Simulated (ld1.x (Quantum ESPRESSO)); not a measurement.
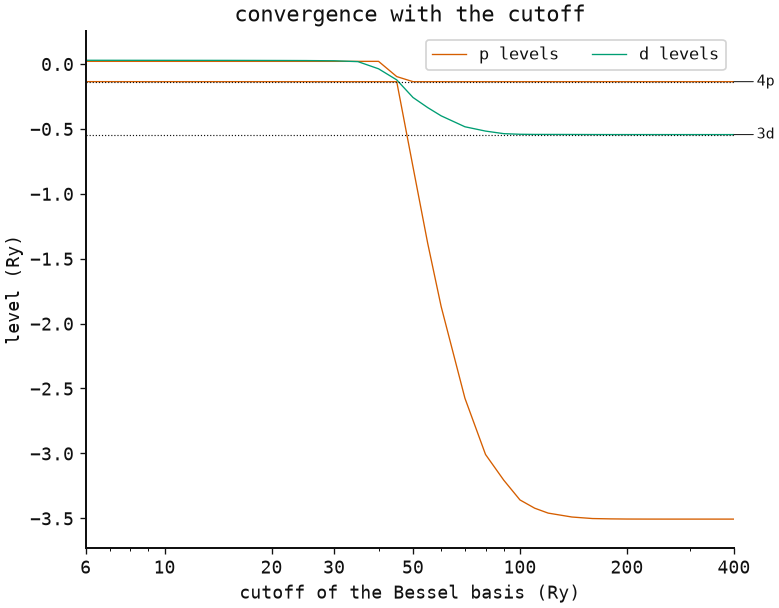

**Figure 1.** The pseudo-atom Hamiltonian at the reference potential is diagonalised in spherical Bessel functions (20 bohr box) up to the cutoff. Curves: the lowest levels of each channel that holds a bound state. Dotted lines: the all-electron valence levels.

- Ghost states: ghost state below the valence levels: p at -47.7 eV (s not tested). A ghost is a state of the pseudo-atom that lies below a valence level of its channel, or is bound in a channel without one, and matches no all-electron valence level; bound levels above the valence ones can be real empty states. In Ry: p -3.51.
- Onset of the ghost: the lowest p curve lies clearly below the lowest valence level of its channel from about 50 Ry on and ends at -3.51 Ry. A test at a low cutoff would miss it.
- All-electron valence levels: 4p: -0.14 Ry; 3d: -0.54 Ry. The potential isn't sound: its overlap operator has a negative eigenvalue, -0.26.

# Run report: Cu, pseudopotential generation (part 1 of 2)

Copper (Cu, Z = 29), core [Ar], reference valence 3d10 4s0 4p1, valence charge 11. Computed at this level: PAW potential, LDA (PZ), scalar-relativistic, made with ld1.x (Quantum ESPRESSO) 7.5.

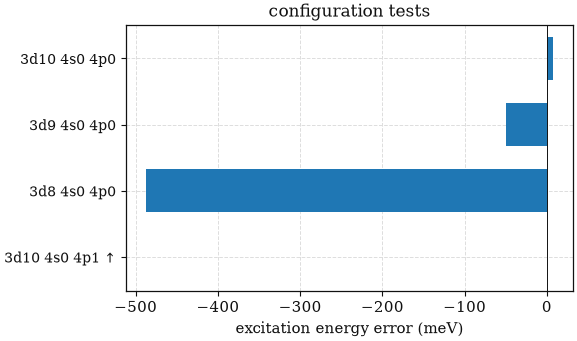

**Figure 2.** Errors, all-electron minus pseudo, of the energies of valence configurations relative to the unpolarised reference 3d10 4s0 4p1. An arrow marks spin-polarised runs filled by Hund’s rule. Not all tests gave a result: 5 of 9 tests not solved.

- Worst configuration: 3d8 4s0 4p0 (charge +3): the error is -487 meV on an all-electron energy of +65.23 eV relative to the reference, or 0.75 %.
- Configurations within 10 meV and within 50 meV: 2 and 3 of 4.
- Errors in meV: 3d10 4s0 4p0: +7.2; 3d9 4s0 4p0: -50; 3d8 4s0 4p0: -487; 3d10 4s0 4p1 ↑: +0.4. The potential isn't sound: its ghost test gives ghost state below the valence levels: p at -47.7 eV (s not tested); its overlap operator has a negative eigenvalue, -0.26.

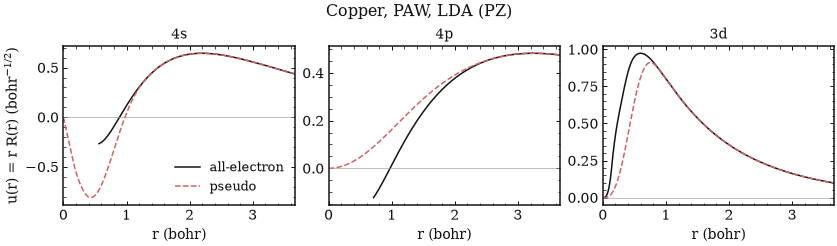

**Figure 3.** Pseudo-waves (dashed) against the all-electron radial functions (solid). The innermost oscillations of some all-electron curves aren't drawn. Reference configuration 3d10 4s0 4p1.

- Matching radii: 4s at 1.48 bohr; 4p at 2.82 bohr; 3d at 1.00 bohr. The curves merge smoothly, so the plot gives these only roughly.
- Nodes of the pseudo-waves: 4s has a node at about 1.0 bohr; 4p has no node; 3d has no node. The node in 4s is a flaw: the lowest valence state of a channel should be nodeless.

Input and output of the run follow.

Input:
```
 &input
   title='Cu', zed=29., rel=1, dft='PZ', iswitch=3,
   config='[Ar] 3d10 4s0 4p1 4f-2',
   nld=4, rlderiv=3.05, eminld=-3.0, emaxld=5.0, deld=0.02
 /
 &inputp
   pseudotype=3, lpaw=.true., tm=.true., lloc=-1, rcloc=0.86,
   nlcc=.true., new_core_ps=.true., rcore=1.00,
   which_augfun='BESSEL', rmatch_augfun=0.74,
   file_pseudopw='Cu.UPF', file_wfcaegen='ae.wfc', file_wfcncgen='nc.wfc', file_beta='beta', file_chi='chi', file_wfcusgen='us.wfc'
 /
8
4S  1  0   0.00   0.00  1.18  1.48  0.0
4S  1  0   0.00   0.10  1.18  1.48  0.0
4P  2  1   1.00   0.00  2.04  2.82  0.0
4P  2  1   0.00   1.45  2.04  2.82  0.0
3D  3  2  10.00   0.00  0.74  1.00  0.0
3D  3  2   0.00   4.05  0.74  1.00  0.0
4F  4  3  -2.00   0.35  2.04  2.60  0.0
4F  4  3  -2.00   3.05  2.04  2.60  0.0
 &test
   configts(1)='3d10 4s0 4p1'
 /
```

Input of the test run:
```
 &input
   title='Cu', zed=29., rel=1, dft='PZ', iswitch=2,
   config='[Ar] 3d10 4s0 4p1 4f-2'
 /
 &test
   file_pseudo='Cu.UPF', nconf=10,
   configts(1)='3d10 4s0 4p1',
   configts(2)='3d10 4s1 4p0',
   configts(3)='3d10 4s0 4p0',
   configts(4)='3d9 4s0 4p0',
   configts(5)='3d9 4s2 4p0',
   configts(6)='3d9 4s1 4p0',
   configts(7)='3d8 4s0 4p0',
   configts(8)='3d9 4s1 4p1',
   configts(9)='3d10 4s0 4p1', lsdts(9)=1,
   configts(10)='3d10 4s1 4p0', lsdts(10)=1
 /
```

Command:
```bash
ld1.x < Cu.in > Cu.out
```

Output:
```
     Program LD1 v.7.5
     --------------------------- All-electron run ----------------------------

     Cu
     scalar relativistic calculation

     atomic number is 29.00
     dft =PZ   lsd =0 sic =0 latt =0  beta=0.20 tr2=1.0E-14
     Exchange-correlation= PZ
                           (   1   1   0   0   0   0   0)
     mesh =1199 r(mesh) = 100.25372 a.u. xmin = -7.00 dx = 0.01250
     1 Ry =  13.60569312 eV, c = 137.03599908

     n l     nl                  e(Ry)          e(Ha)          e(eV)
     1 0     1S 1( 2.00)      -649.3951      -324.6976     -8835.4705
     2 0     2S 1( 2.00)       -78.0813       -39.0406     -1062.3501
     2 1     2P 1( 6.00)       -67.5008       -33.7504      -918.3952
     3 0     3S 1( 2.00)        -8.5440        -4.2720      -116.2474
     3 1     3P 1( 6.00)        -5.4494        -2.7247       -74.1427
     3 2     3D 1(10.00)        -0.5441        -0.2721        -7.4030
     4 0     4S 1( 0.00)        -0.4644        -0.2322        -6.3186
     4 1     4P 1( 1.00)        -0.1364        -0.0682        -1.8554

     final scf error:  8.2E-15 reached in  28 iterations

     Etot =   -3304.205276 Ry,   -1652.102638 Ha,  -44956.003006 eV

     Ekin =    3351.974626 Ry,    1675.987313 Ha,   45605.938124 eV
     Encl =   -7957.427989 Ry,   -3978.713994 Ha, -108266.323262 eV
     Eh   =    1430.925722 Ry,     715.462861 Ha,   19468.736250 eV
     Exc  =    -129.677636 Ry,     -64.838818 Ha,   -1764.354118 eV

     normalization and overlap integrals

     s(1S/1S) =  1.000000  <r> =   0.0522  <r2> =    0.0037  r(max) =   0.0341
     s(2S/2S) =  1.000000  <r> =   0.2357  <r2> =    0.0655  r(max) =   0.1960
     s(2P/2P) =  1.000000  <r> =   0.2066  <r2> =    0.0524  r(max) =   0.1585
     s(3S/3S) =  1.000000  <r> =   0.7137  <r2> =    0.5896  r(max) =   0.6112
     s(3P/3P) =  1.000000  <r> =   0.7507  <r2> =    0.6680  r(max) =   0.6189
     s(3D/3D) =  1.000000  <r> =   1.0299  <r2> =    1.4934  r(max) =   0.6036
     s(4S/4S) =  1.000000  <r> =   2.7855  <r2> =    9.1174  r(max) =   2.1874
     s(4P/4P) =  1.000000  <r> =   4.3804  <r2> =   23.2501  r(max) =   3.2227

     ------------------------ End of All-electron run ------------------------

     --------------------- Generating PAW atomic setup --------------------

      Generating local potential from pseudized AE potential:
      Matching radius rcloc =   0.8600

      Local pseudo, rcloc= 0.867 Estimated cut-off energy=    33.04 Ry

      Computing core charge for nlcc:

       r > 1.01 : true rho core
      Core charge pseudized with two Bessel functions
      Integrated core pseudo-charge :   9.73
      Wfc-us  4S rcutus= 1.466  Estimated cut-off energy=    54.42 Ry
      Wfc-us  4S rcutus= 1.466  Estimated cut-off energy=    54.95 Ry
      Wfc-us  4P rcutus= 2.809  Estimated cut-off energy=     9.33 Ry
      Wfc-us  4P rcutus= 2.809  Estimated cut-off energy=    14.54 Ry
      Wfc-us  3D rcutus= 1.008  Estimated cut-off energy=   112.37 Ry
      Wfc-us  3D rcutus= 1.008  Estimated cut-off energy=   168.40 Ry
      Wfc-us  4F rcutus= 2.606  Estimated cut-off energy=    20.49 Ry
      Wfc-us  4F rcutus= 2.606  Estimated cut-off energy=    23.68 Ry

     Required augmentation: BESSEL   radius:    0.740000
     Suggested rho cutoff for augmentation: 277.39 Ry

     Estimated PAW energy = -207.475520 Ryd

     The PAW screened D coefficients
     5.82829     9.64405     0.00000     0.00000     0.00000     0.00000
     0.00000     0.00000
     9.64405    15.96256     0.00000     0.00000     0.00000     0.00000
     0.00000     0.00000
     0.00000     0.00000     0.17007     0.29604     0.00000     0.00000
     0.00000     0.00000
     0.00000     0.00000     0.29604     0.53999     0.00000     0.00000
     0.00000     0.00000
     0.00000     0.00000     0.00000     0.00000    -1.84362    -1.16469
     0.00000     0.00000
     0.00000     0.00000     0.00000     0.00000    -1.16469    -0.83997
     0.00000     0.00000
     0.00000     0.00000     0.00000     0.00000     0.00000     0.00000
    -0.00158    -0.00516
     0.00000     0.00000     0.00000     0.00000     0.00000     0.00000
    -0.00516     0.02202

     The PAW descreened D coefficients (US)
    -3.84561    -6.29342     0.00000     0.00000     0.00000     0.00000
     0.00000     0.00000
    -6.29342   -10.29766     0.00000     0.00000     0.00000     0.00000
     0.00000     0.00000
     0.00000     0.00000    -0.93896    -1.49732     0.00000     0.00000
     0.00000     0.00000
     0.00000     0.00000    -1.49732    -2.48932     0.00000     0.00000
     0.00000     0.00000
     0.00000     0.00000     0.00000     0.00000     5.25149     4.19936
     0.00000     0.00000
     0.00000     0.00000     0.00000     0.00000     4.19936     3.26882
     0.00000     0.00000
     0.00000     0.00000     0.00000     0.00000     0.00000     0.00000
    -0.10450     0.03146
     0.00000     0.00000     0.00000     0.00000     0.00000     0.00000
     0.03146     0.43292

     ------------------- End of pseudopotential generation -------------------

     --------------------------- All-electron run ----------------------------

     Cu
     scalar relativistic calculation

     atomic number is 29.00
     dft = SLA  PZ   NOGX NOGC   lsd =0 sic =0 latt =0  beta=0.20 tr2=1.0E-14
     Exchange-correlation=  SLA  PZ   NOGX NOGC
                           (   1   1   0   0   0   0   0)
     mesh =1199 r(mesh) = 100.25372 a.u. xmin = -7.00 dx = 0.01250
     1 Ry =  13.60569312 eV, c = 137.03599908

     n l     nl                  e(Ry)          e(Ha)          e(eV)
     1 0     1S 1( 2.00)      -649.3951      -324.6976     -8835.4705
     2 0     2S 1( 2.00)       -78.0813       -39.0406     -1062.3501
     2 1     2P 1( 6.00)       -67.5008       -33.7504      -918.3952
     3 0     3S 1( 2.00)        -8.5440        -4.2720      -116.2474
     3 1     3P 1( 6.00)        -5.4494        -2.7247       -74.1427
     3 2     3D 1(10.00)        -0.5441        -0.2721        -7.4030
     4 0     4S 1( 0.00)        -0.4644        -0.2322        -6.3186
     4 1     4P 1( 1.00)        -0.1364        -0.0682        -1.8554

     final scf error:  8.2E-15 reached in  28 iterations

     Etot =   -3304.205276 Ry,   -1652.102638 Ha,  -44956.003006 eV

     Ekin =    3351.974626 Ry,    1675.987313 Ha,   45605.938124 eV
     Encl =   -7957.427989 Ry,   -3978.713994 Ha, -108266.323262 eV
     Eh   =    1430.925722 Ry,     715.462861 Ha,   19468.736250 eV
     Exc  =    -129.677636 Ry,     -64.838818 Ha,   -1764.354118 eV

     normalization and overlap integrals

     s(1S/1S) =  1.000000  <r> =   0.0522  <r2> =    0.0037  r(max) =   0.0341
     s(2S/2S) =  1.000000  <r> =   0.2357  <r2> =    0.0655  r(max) =   0.1960
     s(2P/2P) =  1.000000  <r> =   0.2066  <r2> =    0.0524  r(max) =   0.1585
     s(3S/3S) =  1.000000  <r> =   0.7137  <r2> =    0.5896  r(max) =   0.6112
     s(3P/3P) =  1.000000  <r> =   0.7507  <r2> =    0.6680  r(max) =   0.6189
     s(3D/3D) =  1.000000  <r> =   1.0299  <r2> =    1.4934  r(max) =   0.6036
     s(4S/4S) =  1.000000  <r> =   2.7855  <r2> =    9.1174  r(max) =   2.1874
     s(4P/4P) =  1.000000  <r> =   4.3804  <r2> =   23.2501  r(max) =   3.2227

     ------------------------ End of All-electron run ------------------------

     Computing logarithmic derivative in   3.04644

       Warning: n=1, l=0 expected 0 nodes, found 1
       Setting wfc to zero for this iteration
       (This warning will only be printed once per wavefunction)

       Zero norm: self consistency problem; state:  2 (l=  0, j=0.0)
     Computing logarithmic derivative in   3.04644
     Computing the partial wave expansion
     R is outside the sphere for l=    0 j= 0.00
     R is outside the sphere for l=    0 j= 0.00
     R is outside the sphere for l=    1 j= 0.00
     R is outside the sphere for l=    1 j= 0.00
     R is outside the sphere for l=    2 j= 0.00
     R is outside the sphere for l=    2 j= 0.00
     R is outside the sphere for l=    3 j= 0.00
     R is outside the sphere for l=    3 j= 0.00

     ---------------------- Testing the pseudopotential ----------------------

     Cu
     scalar relativistic calculation

     atomic number is 29.00   valence charge is 11.00
     dft = SLA  PZ   NOGX NOGC   lsd =0 sic =0 latt =0  beta=0.20 tr2=1.0E-14
     mesh =1199 r(mesh) = 100.25372 xmin = -7.00 dx = 0.01250

     n l     nl             e AE (Ry)        e PS (Ry)    De AE-PS (Ry)
     3 2     3D   1(10.00)       -0.54411       -0.54414        0.00002
     1 0     4S   1( 0.00)       -0.46441       -0.46441        0.00000
     2 1     4P   1( 1.00)       -0.13637       -0.13637        0.00000

     eps = 7.6E-17  iter =  6

     Etot =   -3304.205276 Ry,   -1652.102638 Ha,  -44956.003006 eV
     Etotps =  -207.475557 Ry,    -103.737779 Ha,   -2822.848761 eV

     Ekin =     188.041769 Ry,      94.020884 Ha,    2558.438601 eV
     Encl =    -364.794129 Ry,    -182.397064 Ha,   -4963.276969 eV
     Ehrt =      98.954404 Ry,      49.477202 Ha,    1346.343254 eV
     Ecxc =    -129.677601 Ry,     -64.838801 Ha,   -1764.353645 eV
     (Ecc =     -20.300308 Ry,     -10.150154 Ha,    -276.199765 eV)

     ---------------------- End of pseudopotential test ----------------------
```

Output of the test run (extracts):
```
     ---------------------- Testing the pseudopotential ----------------------

     Cu
     scalar relativistic calculation

     atomic number is 29.00   valence charge is 11.00
     dft =SLA  PZ   NOGX NOGC   lsd =0 sic =0 latt =0  beta=0.20 tr2=1.0E-14
     mesh =1199 r(mesh) = 100.25372 xmin = -7.00 dx = 0.01250

     n l     nl             e AE (Ry)        e PS (Ry)    De AE-PS (Ry)
     3 2     3D   1(10.00)       -0.54411       -0.54414        0.00002
     1 0     4S   1( 0.00)       -0.46441       -0.46441        0.00000
     2 1     4P   1( 1.00)       -0.13637       -0.13637        0.00000

     eps = 7.6E-17  iter =  6

     Etot =   -3304.205276 Ry,   -1652.102638 Ha,  -44956.003006 eV
     Etotps =  -207.475557 Ry,    -103.737779 Ha,   -2822.848761 eV

     Ekin =     188.041769 Ry,      94.020884 Ha,    2558.438601 eV
     Encl =    -364.794129 Ry,    -182.397064 Ha,   -4963.276969 eV
     Ehrt =      98.954404 Ry,      49.477202 Ha,    1346.343254 eV
     Ecxc =    -129.677601 Ry,     -64.838801 Ha,   -1764.353645 eV
     (Ecc =     -20.300308 Ry,     -10.150154 Ha,    -276.199765 eV)

     ---------------------- End of pseudopotential test ----------------------

     ---------------------- Testing the pseudopotential ----------------------

     Cu
     scalar relativistic calculation

     atomic number is 29.00   valence charge is 11.00
     dft =SLA  PZ   NOGX NOGC   lsd =0 sic =0 latt =0  beta=0.20 tr2=1.0E-14
     mesh =1199 r(mesh) = 100.25372 xmin = -7.00 dx = 0.01250

     n l     nl             e AE (Ry)        e PS (Ry)    De AE-PS (Ry)
     3 2     3D   1(10.00)       -0.39133       -1.02820        0.63687  !
     1 0     4S   1( 1.00)       -0.35756       -0.35756        0.00000
     2 1     4P   1( 0.00)       -0.05769       -0.07493        0.01723  !

     eps = 5.4E-15  iter = 30

     Etot =   -3304.518170 Ry,   -1652.259085 Ha,  -44960.260135 eV
     Etotps =  -207.526623 Ry,    -103.763311 Ha,   -2823.543541 eV
     dEtot_ae =      -0.312893 Ry
     dEtot_ps =      -0.051065 Ry,   Delta E=      -0.261828 Ry

     Ekin =     187.322956 Ry,      93.661478 Ha,    2548.658652 eV
     Encl =    -359.255990 Ry,    -179.627995 Ha,   -4887.926754 eV
     Ehrt =      93.871156 Ry,      46.935578 Ha,    1277.182145 eV
     Ecxc =    -129.464744 Ry,     -64.732372 Ha,   -1761.457584 eV
     (Ecc =     -20.300308 Ry,     -10.150154 Ha,    -276.199765 eV)

     ---------------------- End of pseudopotential test ----------------------

     ---------------------- Testing the pseudopotential ----------------------

     Cu
     scalar relativistic calculation

     atomic number is 29.00   valence charge is 11.00
     dft =SLA  PZ   NOGX NOGC   lsd =0 sic =0 latt =0  beta=0.20 tr2=1.0E-14
     mesh =1199 r(mesh) = 100.25372 xmin = -7.00 dx = 0.01250

     n l     nl             e AE (Ry)        e PS (Ry)    De AE-PS (Ry)
     3 2     3D   1(10.00)       -1.02947       -1.02820       -0.00127
     1 0     4S   1( 0.00)       -0.89362       -0.89362        0.00000
     2 1     4P   1( 0.00)       -0.48749       -0.48539       -0.00210

     eps = 1.3E-15  iter = 12

     Etot =   -3303.898252 Ry,   -1651.949126 Ha,  -44951.825730 eV
     Etotps =  -207.169063 Ry,    -103.584532 Ha,   -2818.678700 eV
     dEtot_ae =       0.307024 Ry
     dEtot_ps =       0.306494 Ry,   Delta E=       0.000530 Ry

     Ekin =     187.680515 Ry,      93.840258 Ha,    2553.523497 eV
     Encl =    -359.255990 Ry,    -179.627995 Ha,   -4887.926758 eV
     Ehrt =      93.871156 Ry,      46.935578 Ha,    1277.182143 eV
     Ecxc =    -129.464744 Ry,     -64.732372 Ha,   -1761.457584 eV
     (Ecc =     -20.300308 Ry,     -10.150154 Ha,    -276.199765 eV)

     ---------------------- End of pseudopotential test ----------------------

     ---------------------- Testing the pseudopotential ----------------------

     Cu
     scalar relativistic calculation

     atomic number is 29.00   valence charge is 11.00
     dft =SLA  PZ   NOGX NOGC   lsd =0 sic =0 latt =0  beta=0.20 tr2=1.0E-14
     mesh =1199 r(mesh) = 100.25372 xmin = -7.00 dx = 0.01250

     n l     nl             e AE (Ry)        e PS (Ry)    De AE-PS (Ry)
     3 2     3D   1( 9.00)       -2.20362       -2.21677        0.01315  !
     1 0     4S   1( 0.00)       -1.65738       -1.65738        0.00000
     2 1     4P   1( 0.00)       -1.13097       -1.12618       -0.00479

     eps = 1.2E-15  iter = 10

     Etot =   -3302.304289 Ry,   -1651.152145 Ha,  -44930.138757 eV
     Etotps =  -205.570930 Ry,    -102.785465 Ha,   -2796.934991 eV
     dEtot_ae =       1.900987 Ry
     dEtot_ps =       1.904627 Ry,   Delta E=      -0.003640 Ry

     Ekin =     184.731854 Ry,      92.365927 Ha,    2513.404919 eV
     Encl =    -344.316859 Ry,    -172.158429 Ha,   -4684.669515 eV
     Ehrt =      82.376738 Ry,      41.188369 Ha,    1120.792620 eV
     Ecxc =    -128.362664 Ry,     -64.181332 Ha,   -1746.463014 eV
     (Ecc =     -20.300308 Ry,     -10.150154 Ha,    -276.199765 eV)

     ---------------------- End of pseudopotential test ----------------------

     ---------------------- Testing the pseudopotential ----------------------

     Cu
     scalar relativistic calculation

     atomic number is 29.00   valence charge is 11.00
     dft =SLA  PZ   NOGX NOGC   lsd =0 sic =0 latt =0  beta=0.20 tr2=1.0E-14
     mesh =1199 r(mesh) = 100.25372 xmin = -7.00 dx = 0.01250

     n l     nl             e AE (Ry)        e PS (Ry)    De AE-PS (Ry)
     3 2     3D   1( 9.00)       -0.71965       -2.21677        1.49712  !
     1 0     4S   1( 2.00)       -0.44448       -0.44448        0.00000
     2 1     4P   1( 0.00)       -0.09477       -0.09477        0.00000

     eps = 6.0E-16  iter = 26

     Etot =   -3304.370942 Ry,   -1652.185471 Ha,  -44958.256995 eV
     Etotps =  -206.459894 Ry,    -103.229947 Ha,   -2809.029963 eV
     dEtot_ae =      -0.165665 Ry
     dEtot_ps =       1.015663 Ry,   Delta E=      -1.181328 Ry

     Ekin =     183.842890 Ry,      91.921445 Ha,    2501.309944 eV
     Encl =    -344.316859 Ry,    -172.158429 Ha,   -4684.669514 eV
     Ehrt =      82.376738 Ry,      41.188369 Ha,    1120.792622 eV
     Ecxc =    -128.362664 Ry,     -64.181332 Ha,   -1746.463014 eV
     (Ecc =     -20.300308 Ry,     -10.150154 Ha,    -276.199765 eV)

     ---------------------- End of pseudopotential test ----------------------
```

(Continued in part 2.) Outcome of the run: generated, but the overlap operator is not positive, so unusable; ld1.x warns of wrong node counts.

Time and hardware: the run behind this took 3.2 s of wall time on one thread (processor not recorded).
